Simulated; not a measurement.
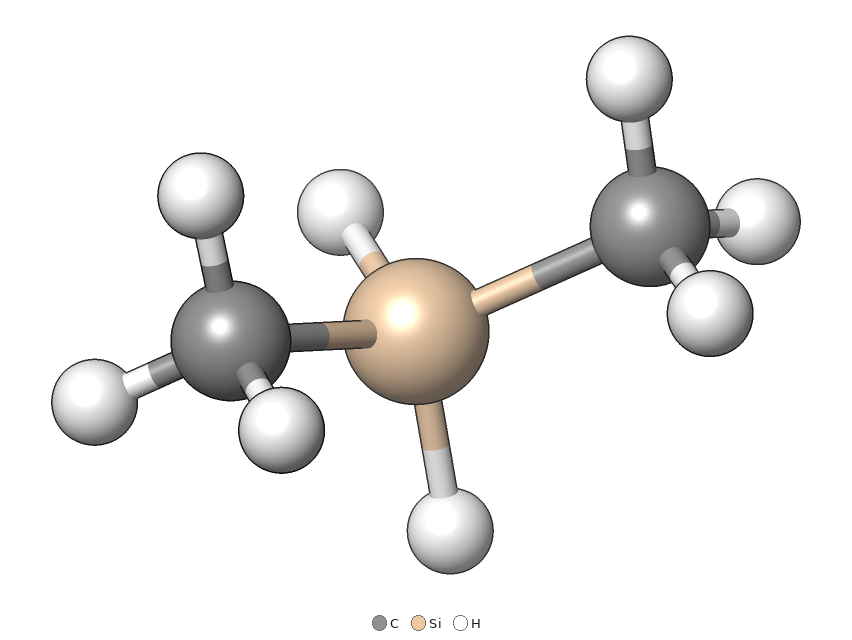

Rendered structure (ball-and-stick style).

Count the atoms of each element.

C2H8Si, 11 atoms: 2 carbon, 8 hydrogen and 1 silicon.

What is its SMILES?

C[SiH2]C

Name some functional groups or characteristic bonds that it holds.

Among them: Si–H bond.

Count the bonded pairs by element.

6 C–H, 2 C–Si, 2 Si–H.

How many atoms are distinct by symmetry?

5: 2 C, 1 Si, 2 H, 4 H, 2 H.

More results for the same structure follow; atom numbers are the same in all pictures, views and colours differ. Computed geometry: PBE0-D4/def2-TZVP optimisation.

**Geometry**

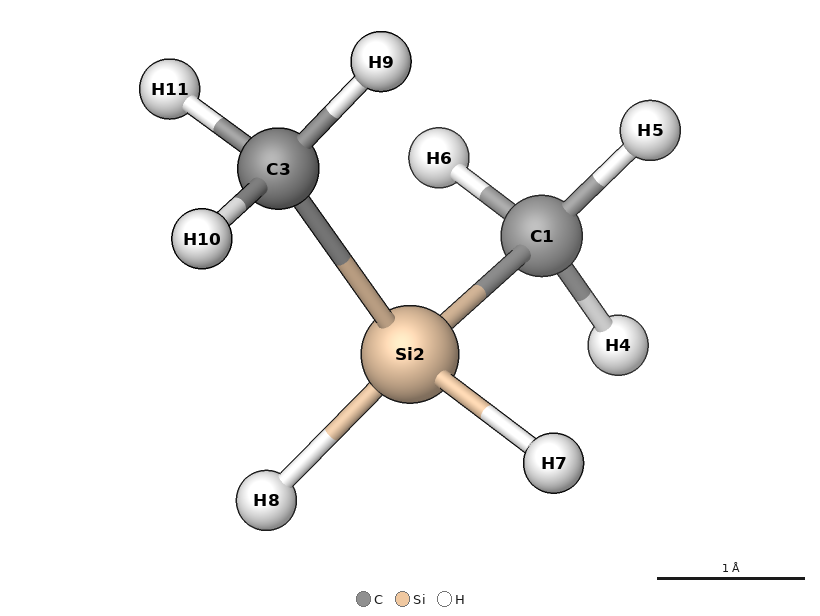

Numbered structure.

Estimate the angles C1–Si2–C3, C1–Si2–H7, Si2–C1–H4, Si2–C1–H5.

```tsv
angle	degrees
C1–Si2–C3	111.5
C1–Si2–H7	109.5
Si2–C1–H4	111.0
Si2–C1–H5	110.9
```

**Vibrations**

Harmonic vibrations computed with RKS PBE0-D4/def2-TZVP at a stationary point of the same level.

List the wavenumbers.

27 modes: 155, 172, 207, 461, 578, 637, 661, 733, 856, 877, 888, 920, 956, 1273, 1279, 1445, 1448, 1454, 1459, 2197, 2199, 3049, 3050, 3132, 3133, 3136, 3137 cm⁻¹.

**Charges**

The questions are on Mulliken charges. Method: RKS PBE0-D4/def2-TZVP.

Which atom carries the highest charge (most positive or least negative)?

Si2 (0.24 e).

And the lowest?

C1, C3 (−0.50 e).

List the Mulliken charges.

```json
{"atom": "C1", "value (e)": "−0.50"}
{"atom": "Si2", "value (e)": "0.24"}
{"atom": "C3", "value (e)": "−0.50"}
{"atom": "H4", "value (e)": "0.14"}
{"atom": "H5", "value (e)": "0.14"}
{"atom": "H6", "value (e)": "0.14"}
{"atom": "H7", "value (e)": "−0.04"}
{"atom": "H8", "value (e)": "−0.04"}
{"atom": "H9", "value (e)": "0.14"}
{"atom": "H10", "value (e)": "0.14"}
{"atom": "H11", "value (e)": "0.14"}
```

**Levels of theory compared**

Program: an electronic-structure code.

Compare HOMO energy (eV), dipole (D), HOMO–LUMO gap (eV) at these levels: B3LYP-D4/def2-TZVPP; PBE-D4/def2-TZVPP; r2SCAN-D4/def2-TZVPP; ωB97M-V/def2-TZVPP.

```csv
level,HOMO energy (eV),dipole (D),HOMO–LUMO gap (eV)
B3LYP-D4/def2-TZVPP,−8.59,0.78,9.36
PBE-D4/def2-TZVPP,−7.50,0.83,7.79
r2SCAN-D4/def2-TZVPP,−7.79,0.84,8.73
ωB97M-V/def2-TZVPP,−11.08,0.79,13.57
```

Mulliken values depend strongly on the basis set and can even reverse the polarity of a bond.

Wall time of the runs with 11 atoms in the input: PBE-D4/def2-TZVPP single point, 2.3 s; r2SCAN-D4/def2-TZVPP single point, 3.6 s; B3LYP-D4/def2-TZVPP single point, 3.9 s; wB97M-V/def2-TZVPP single point, 8.5 s; PBE0-D4/def2-TZVP relaxation, 10 s; PBE0-D4/def2-TZVP vibrational analysis, 87 s. They ran on 2 threads (processor not recorded). The times give a sense of scale, and aren't a controlled comparison. The program was a development build.
